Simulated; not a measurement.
**Si₂NH₉: molecular dynamics (part 1 of 4)**

System: Si₂NH₉.
Method: RKS BLYP/def2-mTZVP.

It belongs to a series of runs on one base structure; here: dynamics from the highest image of the converged band. Figures and captions count atoms from 1; the log counts them from 0 in places.

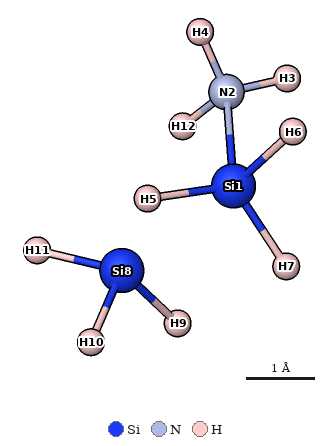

The starting structure (ball-and-stick view, seen at a tilt; atoms are numbered from 1 in the order of the input). Bond lengths as drawn: H–N 1.03 to 1.08 Å, H–Si 1.48 to 1.51 Å and N–Si 1.93 Å.

### Results in brief

```csv
quantity,value
outcome,finished
mean temperature over the second half,633 K
trajectory,"200 steps, 100 fs"
ensemble,nve
temperature in the input,100.0 K
time step,0.5 fs
potential energy (last step),−17390.1140 eV
mean-field energy (last step),−17390.1140 eV
largest force (length of the vector) (last step),2.970 eV/Å
hardware,"2 threads of Intel Xeon (Granite Rapids), 32 GiB of memory available, shared host"
wall time,2.5 min (CPU time 4.9 min)
peak memory,0.14 GiB
```

### Notes

So short a trajectory is not equilibrated.

### Input file
```yaml
crystal:
  periodic: [false, false, false]
  atoms:
    - { symbol: Si, position_ang: [0.034295, 0.178574, 0.155011] }
    - { symbol: "N", position_ang: [-0.109959, 0.059802, 2.080603] }
    - { symbol: H, position_ang: [-1.066771, -0.145322, 2.41172] }
    - { symbol: H, position_ang: [0.234253, 0.88973, 2.594715] }
    - { symbol: H, position_ang: [1.388483, 0.579455, -0.278036] }
    - { symbol: H, position_ang: [-0.825579, 1.411479, 0.077871] }
    - { symbol: H, position_ang: [-0.676203, -0.860074, -0.622453] }
    - { symbol: Si, position_ang: [1.568802, -2.466934, 0.912018] }
    - { symbol: H, position_ang: [0.717639, -3.716381, 0.837691] }
    - { symbol: H, position_ang: [2.209298, -2.421572, -0.458562] }
    - { symbol: H, position_ang: [2.719718, -2.892248, 1.799218] }
    - { symbol: H, position_ang: [0.517223, -0.805308, 2.212901] }
basis:
  gaussian: { orbitals: def2-mTZVP }
hamiltonian:
  xc: blyp
md:
  timestep: 0.5
  n_steps: 200
  ensemble: nve
  temperature: 100.0
  initial_velocities: maxwell_boltzmann
  seed: 9419
```

Launched with:
```bash
dft run input.yaml --threads 2 --pin off --max-ram 3072MiB --backend cpu --events-out ev --progress --plain --runs-dir out
```

### Log
```
Engine: dft, x86_64-unknown-linux-gnu
Functional definition: BLYP
  parameter beta = 0.0042
  parameter a = 0.04918
  parameter b = 0.132
  parameter c = 0.2533
  parameter d = 0.349
  exchange = b88_x(beta = beta)
  correlation = lyp_c(a = a, b = b, c = c, d = d)
962 factors; their error is unknown
mean field evaluation 1: about -17380.9130 eV, gradient 6.3e1 eV
mean field evaluation 2: about -17367.7545 eV, gradient 9.5e1 eV
mean field evaluation 4: about -17388.9121 eV, gradient 5.5e0 eV
mean field evaluation 8: about -17389.0621 eV, gradient 1.1e-1 eV
mean field evaluation 16: about -17389.0405 eV, gradient 5.5e-5 eV
mean field -17389.04045138 eV, -639.0354498732 hartree, gradient 5.5e-5 eV, S^2 0.000000; 0 other end points of the search recorded, 0 dependent functions left out
the calculation of the forces begins
reference -17389.04086485 eV, -639.0354650679 hartree; 22, 22 occupied and 68, 68 virtual orbitals, 962 factors
md step     0: t =     0.00 fs  T =   100.0 K  F+E_penalty+E_count = -17389.04045138 eV  E_kin = 0.129260 eV  conserved = -17388.91119138 eV  (26 SCF iters)
these checks for a lower state are left out or cut short: starts, cluster_reference, orbital_swaps, neighbouring_geometries, increment
962 factors; their error is unknown
mean field -17389.03833742 eV, -639.0353721867 hartree, gradient 1.6e-5 eV, S^2 0.000000; 0 other end points of the search recorded, 0 dependent functions left out
the calculation of the forces begins
reference -17389.03875092 eV, -639.0353873826 hartree; 22, 22 occupied and 68, 68 virtual orbitals, 962 factors
md step     1: t =     0.50 fs  T =    98.4 K  F+E_penalty+E_count = -17389.03833742 eV  E_kin = 0.127168 eV  conserved = -17388.91116904 eV  (30 SCF iters)
[... from here on the SCF iterations and repeated set-up lines of each step are left out, up to the last step ...]
md step     2: t =     1.00 fs  T =    93.8 K  F+E_penalty+E_count = -17389.03231743 eV  E_kin = 0.121216 eV  conserved = -17388.91110186 eV  (30 SCF iters)
md step     3: t =     1.50 fs  T =    87.0 K  F+E_penalty+E_count = -17389.02345445 eV  E_kin = 0.112447 eV  conserved = -17388.91100702 eV  (30 SCF iters)
md step     4: t =     2.00 fs  T =    79.2 K  F+E_penalty+E_count = -17389.01324360 eV  E_kin = 0.102334 eV  conserved = -17388.91090918 eV  (30 SCF iters)
md step     5: t =     2.50 fs  T =    71.5 K  F+E_penalty+E_count = -17389.00322740 eV  E_kin = 0.092396 eV  conserved = -17388.91083188 eV  (23 SCF iters)
md step     6: t =     3.00 fs  T =    64.9 K  F+E_penalty+E_count = -17388.99462783 eV  E_kin = 0.083838 eV  conserved = -17388.91078958 eV  (23 SCF iters)
md step     7: t =     3.50 fs  T =    59.8 K  F+E_penalty+E_count = -17388.98812093 eV  E_kin = 0.077337 eV  conserved = -17388.91078345 eV  (23 SCF iters)
md step     8: t =     4.00 fs  T =    56.5 K  F+E_penalty+E_count = -17388.98381412 eV  E_kin = 0.073010 eV  conserved = -17388.91080381 eV  (23 SCF iters)
md step     9: t =     4.50 fs  T =    54.6 K  F+E_penalty+E_count = -17388.98139291 eV  E_kin = 0.070557 eV  conserved = -17388.91083620 eV  (23 SCF iters)
md step    10: t =     5.00 fs  T =    53.7 K  F+E_penalty+E_count = -17388.98034387 eV  E_kin = 0.069476 eV  conserved = -17388.91086787 eV  (30 SCF iters)
md step    11: t =     5.50 fs  T =    53.6 K  F+E_penalty+E_count = -17388.98015512 eV  E_kin = 0.069264 eV  conserved = -17388.91089152 eV  (30 SCF iters)
md step    12: t =     6.00 fs  T =    53.8 K  F+E_penalty+E_count = -17388.98043432 eV  E_kin = 0.069528 eV  conserved = -17388.91090601 eV  (30 SCF iters)
md step    13: t =     6.50 fs  T =    54.2 K  F+E_penalty+E_count = -17388.98093213 eV  E_kin = 0.070018 eV  conserved = -17388.91091435 eV  (30 SCF iters)
md step    14: t =     7.00 fs  T =    54.6 K  F+E_penalty+E_count = -17388.98149709 eV  E_kin = 0.070576 eV  conserved = -17388.91092133 eV  (30 SCF iters)
md step    15: t =     7.50 fs  T =    55.0 K  F+E_penalty+E_count = -17388.98200145 eV  E_kin = 0.071071 eV  conserved = -17388.91093094 eV  (30 SCF iters)
md step    16: t =     8.00 fs  T =    55.2 K  F+E_penalty+E_count = -17388.98227935 eV  E_kin = 0.071335 eV  conserved = -17388.91094457 eV  (30 SCF iters)
md step    17: t =     8.50 fs  T =    55.0 K  F+E_penalty+E_count = -17388.98210711 eV  E_kin = 0.071147 eV  conserved = -17388.91095986 eV  (30 SCF iters)
md step    18: t =     9.00 fs  T =    54.4 K  F+E_penalty+E_count = -17388.98124071 eV  E_kin = 0.070269 eV  conserved = -17388.91097137 eV  (27 SCF iters)
md step    19: t =     9.50 fs  T =    53.0 K  F+E_penalty+E_count = -17388.97950382 eV  E_kin = 0.068532 eV  conserved = -17388.91097178 eV  (29 SCF iters)
md step    20: t =    10.00 fs  T =    51.0 K  F+E_penalty+E_count = -17388.97690130 eV  E_kin = 0.065946 eV  conserved = -17388.91095491 eV  (29 SCF iters)
md step    21: t =    10.50 fs  T =    48.6 K  F+E_penalty+E_count = -17388.97371326 eV  E_kin = 0.062794 eV  conserved = -17388.91091900 eV  (29 SCF iters)
md step    22: t =    11.00 fs  T =    46.1 K  F+E_penalty+E_count = -17388.97051738 eV  E_kin = 0.059648 eV  conserved = -17388.91086954 eV  (29 SCF iters)
md step    23: t =    11.50 fs  T =    44.3 K  F+E_penalty+E_count = -17388.96809718 eV  E_kin = 0.057277 eV  conserved = -17388.91081969 eV  (29 SCF iters)
md step    24: t =    12.00 fs  T =    43.7 K  F+E_penalty+E_count = -17388.96723237 eV  E_kin = 0.056445 eV  conserved = -17388.91078731 eV  (29 SCF iters)
md step    25: t =    12.50 fs  T =    44.6 K  F+E_penalty+E_count = -17388.96842374 eV  E_kin = 0.057636 eV  conserved = -17388.91078758 eV  (22 SCF iters)
md step    26: t =    13.00 fs  T =    47.1 K  F+E_penalty+E_count = -17388.97166058 eV  E_kin = 0.060835 eV  conserved = -17388.91082581 eV  (22 SCF iters)
md step    27: t =    13.50 fs  T =    50.6 K  F+E_penalty+E_count = -17388.97634235 eV  E_kin = 0.065449 eV  conserved = -17388.91089355 eV  (29 SCF iters)
md step    28: t =    14.00 fs  T =    54.5 K  F+E_penalty+E_count = -17388.98141182 eV  E_kin = 0.070441 eV  conserved = -17388.91097104 eV  (29 SCF iters)
md step    29: t =    14.50 fs  T =    57.7 K  F+E_penalty+E_count = -17388.98566102 eV  E_kin = 0.074626 eV  conserved = -17388.91103497 eV  (29 SCF iters)
md step    30: t =    15.00 fs  T =    59.6 K  F+E_penalty+E_count = -17388.98809314 eV  E_kin = 0.077026 eV  conserved = -17388.91106721 eV  (29 SCF iters)
md step    31: t =    15.50 fs  T =    59.7 K  F+E_penalty+E_count = -17388.98820579 eV  E_kin = 0.077145 eV  conserved = -17388.91106052 eV  (29 SCF iters)
md step    32: t =    16.00 fs  T =    58.1 K  F+E_penalty+E_count = -17388.98610556 eV  E_kin = 0.075086 eV  conserved = -17388.91101968 eV  (29 SCF iters)
md step    33: t =    16.50 fs  T =    55.3 K  F+E_penalty+E_count = -17388.98243542 eV  E_kin = 0.071477 eV  conserved = -17388.91095854 eV  (29 SCF iters)
md step    34: t =    17.00 fs  T =    52.0 K  F+E_penalty+E_count = -17388.97815904 eV  E_kin = 0.067264 eV  conserved = -17388.91089488 eV  (23 SCF iters)
md step    35: t =    17.50 fs  T =    49.1 K  F+E_penalty+E_count = -17388.97428054 eV  E_kin = 0.063435 eV  conserved = -17388.91084519 eV  (23 SCF iters)
md step    36: t =    18.00 fs  T =    47.0 K  F+E_penalty+E_count = -17388.97158282 eV  E_kin = 0.060762 eV  conserved = -17388.91082093 eV  (23 SCF iters)
md step    37: t =    18.50 fs  T =    46.1 K  F+E_penalty+E_count = -17388.97044978 eV  E_kin = 0.059624 eV  conserved = -17388.91082551 eV  (23 SCF iters)
md step    38: t =    19.00 fs  T =    46.4 K  F+E_penalty+E_count = -17388.97081299 eV  E_kin = 0.059959 eV  conserved = -17388.91085419 eV  (23 SCF iters)
md step    39: t =    19.50 fs  T =    47.4 K  F+E_penalty+E_count = -17388.97222691 eV  E_kin = 0.061331 eV  conserved = -17388.91089584 eV  (27 SCF iters)
md step    40: t =    20.00 fs  T =    48.8 K  F+E_penalty+E_count = -17388.97404396 eV  E_kin = 0.063107 eV  conserved = -17388.91093651 eV  (29 SCF iters)
md step    41: t =    20.50 fs  T =    50.0 K  F+E_penalty+E_count = -17388.97563071 eV  E_kin = 0.064666 eV  conserved = -17388.91096431 eV  (29 SCF iters)
md step    42: t =    21.00 fs  T =    50.7 K  F+E_penalty+E_count = -17388.97654959 eV  E_kin = 0.065575 eV  conserved = -17388.91097414 eV  (29 SCF iters)
md step    43: t =    21.50 fs  T =    50.8 K  F+E_penalty+E_count = -17388.97663731 eV  E_kin = 0.065668 eV  conserved = -17388.91096924 eV  (29 SCF iters)
md step    44: t =    22.00 fs  T =    50.3 K  F+E_penalty+E_count = -17388.97595286 eV  E_kin = 0.064993 eV  conserved = -17388.91095957 eV  (29 SCF iters)
md step    45: t =    22.50 fs  T =    49.3 K  F+E_penalty+E_count = -17388.97462697 eV  E_kin = 0.063671 eV  conserved = -17388.91095584 eV  (29 SCF iters)
md step    46: t =    23.00 fs  T =    47.8 K  F+E_penalty+E_count = -17388.97270172 eV  E_kin = 0.061739 eV  conserved = -17388.91096283 eV  (29 SCF iters)
md step    47: t =    23.50 fs  T =    45.7 K  F+E_penalty+E_count = -17388.97005869 eV  E_kin = 0.059082 eV  conserved = -17388.91097637 eV  (29 SCF iters)
md step    48: t =    24.00 fs  T =    42.9 K  F+E_penalty+E_count = -17388.96648388 eV  E_kin = 0.055498 eV  conserved = -17388.91098545 eV  (29 SCF iters)
md step    49: t =    24.50 fs  T =    39.3 K  F+E_penalty+E_count = -17388.96183733 eV  E_kin = 0.050859 eV  conserved = -17388.91097822 eV  (29 SCF iters)
md step    50: t =    25.00 fs  T =    35.0 K  F+E_penalty+E_count = -17388.95623466 eV  E_kin = 0.045286 eV  conserved = -17388.91094849 eV  (29 SCF iters)
md step    51: t =    25.50 fs  T =    30.4 K  F+E_penalty+E_count = -17388.95014202 eV  E_kin = 0.039243 eV  conserved = -17388.91089907 eV  (29 SCF iters)
md step    52: t =    26.00 fs  T =    25.9 K  F+E_penalty+E_count = -17388.94433337 eV  E_kin = 0.033493 eV  conserved = -17388.91084068 eV  (29 SCF iters)
md step    53: t =    26.50 fs  T =    22.4 K  F+E_penalty+E_count = -17388.93972400 eV  E_kin = 0.028936 eV  conserved = -17388.91078800 eV  (23 SCF iters)
md step    54: t =    27.00 fs  T =    20.4 K  F+E_penalty+E_count = -17388.93714136 eV  E_kin = 0.026387 eV  conserved = -17388.91075470 eV  (22 SCF iters)
md step    55: t =    27.50 fs  T =    20.4 K  F+E_penalty+E_count = -17388.93710989 eV  E_kin = 0.026360 eV  conserved = -17388.91074952 eV  (22 SCF iters)
md step    56: t =    28.00 fs  T =    22.4 K  F+E_penalty+E_count = -17388.93971254 eV  E_kin = 0.028938 eV  conserved = -17388.91077418 eV  (22 SCF iters)
md step    57: t =    28.50 fs  T =    26.1 K  F+E_penalty+E_count = -17388.94456322 eV  E_kin = 0.033740 eV  conserved = -17388.91082327 eV  (22 SCF iters)
md step    58: t =    29.00 fs  T =    31.0 K  F+E_penalty+E_count = -17388.95089279 eV  E_kin = 0.040007 eV  conserved = -17388.91088565 eV  (23 SCF iters)
md step    59: t =    29.50 fs  T =    36.2 K  F+E_penalty+E_count = -17388.95772642 eV  E_kin = 0.046779 eV  conserved = -17388.91094694 eV  (28 SCF iters)
md step    60: t =    30.00 fs  T =    41.1 K  F+E_penalty+E_count = -17388.96411088 eV  E_kin = 0.053118 eV  conserved = -17388.91099297 eV  (29 SCF iters)
md step    61: t =    30.50 fs  T =    45.1 K  F+E_penalty+E_count = -17388.96933692 eV  E_kin = 0.058323 eV  conserved = -17388.91101344 eV  (29 SCF iters)
md step    62: t =    31.00 fs  T =    48.0 K  F+E_penalty+E_count = -17388.97309581 eV  E_kin = 0.062090 eV  conserved = -17388.91100582 eV  (29 SCF iters)
md step    63: t =    31.50 fs  T =    49.9 K  F+E_penalty+E_count = -17388.97551469 eV  E_kin = 0.064538 eV  conserved = -17388.91097695 eV  (29 SCF iters)
md step    64: t =    32.00 fs  T =    51.1 K  F+E_penalty+E_count = -17388.97704728 eV  E_kin = 0.066106 eV  conserved = -17388.91094106 eV  (29 SCF iters)
md step    65: t =    32.50 fs  T =    52.1 K  F+E_penalty+E_count = -17388.97824999 eV  E_kin = 0.067335 eV  conserved = -17388.91091481 eV  (29 SCF iters)
md step    66: t =    33.00 fs  T =    53.1 K  F+E_penalty+E_count = -17388.97952759 eV  E_kin = 0.068618 eV  conserved = -17388.91090956 eV  (29 SCF iters)
md step    67: t =    33.50 fs  T =    54.2 K  F+E_penalty+E_count = -17388.98096035 eV  E_kin = 0.070034 eV  conserved = -17388.91092625 eV  (29 SCF iters)
md step    68: t =    34.00 fs  T =    55.2 K  F+E_penalty+E_count = -17388.98229053 eV  E_kin = 0.071335 eV  conserved = -17388.91095532 eV  (28 SCF iters)
md step    69: t =    34.50 fs  T =    55.8 K  F+E_penalty+E_count = -17388.98306896 eV  E_kin = 0.072087 eV  conserved = -17388.91098184 eV  (28 SCF iters)
md step    70: t =    35.00 fs  T =    55.6 K  F+E_penalty+E_count = -17388.98288341 eV  E_kin = 0.071891 eV  conserved = -17388.91099290 eV  (28 SCF iters)
md step    71: t =    35.50 fs  T =    54.6 K  F+E_penalty+E_count = -17388.98155675 eV  E_kin = 0.070574 eV  conserved = -17388.91098317 eV  (28 SCF iters)
md step    72: t =    36.00 fs  T =    52.8 K  F+E_penalty+E_count = -17388.97923049 eV  E_kin = 0.068274 eV  conserved = -17388.91095618 eV  (28 SCF iters)
md step    73: t =    36.50 fs  T =    50.6 K  F+E_penalty+E_count = -17388.97631301 eV  E_kin = 0.065391 eV  conserved = -17388.91092168 eV  (29 SCF iters)
md step    74: t =    37.00 fs  T =    48.3 K  F+E_penalty+E_count = -17388.97333225 eV  E_kin = 0.062442 eV  conserved = -17388.91089062 eV  (23 SCF iters)
md step    75: t =    37.50 fs  T =    46.3 K  F+E_penalty+E_count = -17388.97076482 eV  E_kin = 0.059894 eV  conserved = -17388.91087127 eV  (22 SCF iters)
md step    76: t =    38.00 fs  T =    44.9 K  F+E_penalty+E_count = -17388.96890532 eV  E_kin = 0.058038 eV  conserved = -17388.91086709 eV  (22 SCF iters)
md step    77: t =    38.50 fs  T =    44.0 K  F+E_penalty+E_count = -17388.96781201 eV  E_kin = 0.056936 eV  conserved = -17388.91087639 eV  (23 SCF iters)
md step    78: t =    39.00 fs  T =    43.7 K  F+E_penalty+E_count = -17388.96733368 eV  E_kin = 0.056440 eV  conserved = -17388.91089373 eV  (23 SCF iters)
md step    79: t =    39.50 fs  T =    43.5 K  F+E_penalty+E_count = -17388.96719739 eV  E_kin = 0.056286 eV  conserved = -17388.91091143 eV  (30 SCF iters)
md step    80: t =    40.00 fs  T =    43.5 K  F+E_penalty+E_count = -17388.96712759 eV  E_kin = 0.056205 eV  conserved = -17388.91092249 eV  (27 SCF iters)
md step    81: t =    40.50 fs  T =    43.4 K  F+E_penalty+E_count = -17388.96695746 eV  E_kin = 0.056035 eV  conserved = -17388.91092226 eV  (29 SCF iters)
md step    82: t =    41.00 fs  T =    43.2 K  F+E_penalty+E_count = -17388.96669801 eV  E_kin = 0.055787 eV  conserved = -17388.91091089 eV  (29 SCF iters)
md step    83: t =    41.50 fs  T =    43.0 K  F+E_penalty+E_count = -17388.96653261 eV  E_kin = 0.055639 eV  conserved = -17388.91089382 eV  (29 SCF iters)
md step    84: t =    42.00 fs  T =    43.2 K  F+E_penalty+E_count = -17388.96672970 eV  E_kin = 0.055850 eV  conserved = -17388.91088019 eV  (29 SCF iters)
md step    85: t =    42.50 fs  T =    43.8 K  F+E_penalty+E_count = -17388.96750060 eV  E_kin = 0.056622 eV  conserved = -17388.91087877 eV  (29 SCF iters)
md step    86: t =    43.00 fs  T =    44.8 K  F+E_penalty+E_count = -17388.96886535 eV  E_kin = 0.057972 eV  conserved = -17388.91089334 eV  (30 SCF iters)
md step    87: t =    43.50 fs  T =    46.2 K  F+E_penalty+E_count = -17388.97059762 eV  E_kin = 0.059678 eV  conserved = -17388.91091987 eV  (30 SCF iters)
md step    88: t =    44.00 fs  T =    47.5 K  F+E_penalty+E_count = -17388.97228865 eV  E_kin = 0.061341 eV  conserved = -17388.91094785 eV  (30 SCF iters)
md step    89: t =    44.50 fs  T =    48.4 K  F+E_penalty+E_count = -17388.97350900 eV  E_kin = 0.062544 eV  conserved = -17388.91096523 eV  (30 SCF iters)
md step    90: t =    45.00 fs  T =    48.8 K  F+E_penalty+E_count = -17388.97399415 eV  E_kin = 0.063030 eV  conserved = -17388.91096395 eV  (30 SCF iters)
md step    91: t =    45.50 fs  T =    48.6 K  F+E_penalty+E_count = -17388.97376886 eV  E_kin = 0.062825 eV  conserved = -17388.91094338 eV  (30 SCF iters)
md step    92: t =    46.00 fs  T =    48.2 K  F+E_penalty+E_count = -17388.97315803 eV  E_kin = 0.062248 eV  conserved = -17388.91091005 eV  (30 SCF iters)
md step    93: t =    46.50 fs  T =    47.8 K  F+E_penalty+E_count = -17388.97268664 eV  E_kin = 0.061812 eV  conserved = -17388.91087440 eV  (30 SCF iters)
md step    94: t =    47.00 fs  T =    48.0 K  F+E_penalty+E_count = -17388.97291624 eV  E_kin = 0.062069 eV  conserved = -17388.91084692 eV  (23 SCF iters)
md step    95: t =    47.50 fs  T =    49.1 K  F+E_penalty+E_count = -17388.97427962 eV  E_kin = 0.063445 eV  conserved = -17388.91083499 eV  (22 SCF iters)
md step    96: t =    48.00 fs  T =    51.2 K  F+E_penalty+E_count = -17388.97696417 eV  E_kin = 0.066123 eV  conserved = -17388.91084124 eV  (22 SCF iters)
md step    97: t =    48.50 fs  T =    54.2 K  F+E_penalty+E_count = -17388.98086943 eV  E_kin = 0.070006 eV  conserved = -17388.91086357 eV  (23 SCF iters)
md step    98: t =    49.00 fs  T =    57.8 K  F+E_penalty+E_count = -17388.98564052 eV  E_kin = 0.074745 eV  conserved = -17388.91089596 eV  (23 SCF iters)
md step    99: t =    49.50 fs  T =    61.8 K  F+E_penalty+E_count = -17388.99076388 eV  E_kin = 0.079834 eV  conserved = -17388.91093005 eV  (23 SCF iters)
md step   100: t =    50.00 fs  T =    65.6 K  F+E_penalty+E_count = -17388.99570124 eV  E_kin = 0.084744 eV  conserved = -17388.91095676 eV  (28 SCF iters)
md step   101: t =    50.50 fs  T =    68.9 K  F+E_penalty+E_count = -17389.00003198 eV  E_kin = 0.089063 eV  conserved = -17388.91096891 eV  (29 SCF iters)
md step   102: t =    51.00 fs  T =    71.6 K  F+E_penalty+E_count = -17389.00356577 eV  E_kin = 0.092602 eV  conserved = -17388.91096329 eV  (29 SCF iters)
```
